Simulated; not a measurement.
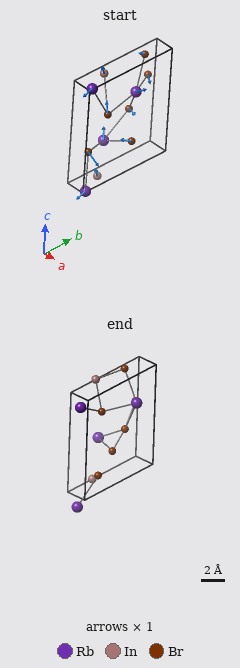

The structure of crystalline Rb3InBr6 (built on the Pr3NF6-1 type type) before (top) and after (bottom) a relaxation, at one scale. The blue arrows give the displacements (the part carried along by the change of the cell is left out), at their true length.

Style: ball-and-stick. Shown: the cell of the calculation, slightly off an axis.

Method: DFT, PBEsol, plane waves, PAW. (plane-wave cutoff 420 eV; k-point mesh 4 × 4 × 4; occupations fermi dirac; smearing width 0.03 eV; no spin polarisation; cell and atoms relaxed; force threshold 0.01 eV/Å; at most 120 steps)

> Describe what moved and what it gained.

The run was cut off at its time limit before the relaxation converged, so the last structure is only a point on the way. The largest move relative to the cell is that of a Br atom, 1.65 Å along [3 2 −3]. By element the largest moves are Br 1.65 Å, Rb 1.46 Å, In 1.02 Å. The drawn cell changes as follows: a 5.667 → 6.537 Å (+15.4 %), b 8.420 → 6.967 Å (−17.3 %), c 10.066 → 10.286 Å (+2.2 %), α 65.8° → 68.1°, β 75.5° → 67.3°, γ 89.7° → 87.5°; the volume changes by −5.5 %. Among the contacts that change: Br–Rb 3.505 → 5.534 Å, Br–Rb 3.584 → 5.096 Å, In–Rb 3.423 → 4.934 Å, Br–Rb 5.197 → 3.886 Å. New bonds form, among them: Br–In (4.07 → 2.95 Å), Br–In (4.17 → 3.02 Å), Br–Rb (5.20 → 3.89 Å). Bonds break, among them: Br–Rb (3.51 → 5.53 Å), Br–Rb (3.58 → 5.10 Å). Among the angles between lasting bonds that change: Br–Rb–Br 68.0° → 136.4°, Br–Rb–Br 175.9° → 111.2°, Rb–Br–Rb 101.1° → 162.8°. The space group stays P1 (No. 1). The energy falls by 5.117 eV per cell of the calculation in 21 geometry steps. The largest force component goes from 1.1 to 0.096 eV/Å. The pressure goes from −1.28 to 0.05 GPa.

Cost: the PBEsol relaxation behind this (10 atoms in its input) was stopped at its time limit after 5.7 min of wall time on 4 threads of Arm Neoverse V2, with a peak memory of 1.1 GiB. Command: `dft run input.yaml --threads 4 --pin off --max-ram 4608MiB --backend cpu --events-out ev --progress --plain --runs-dir out`. The host was shared with other jobs. The program was a development build.
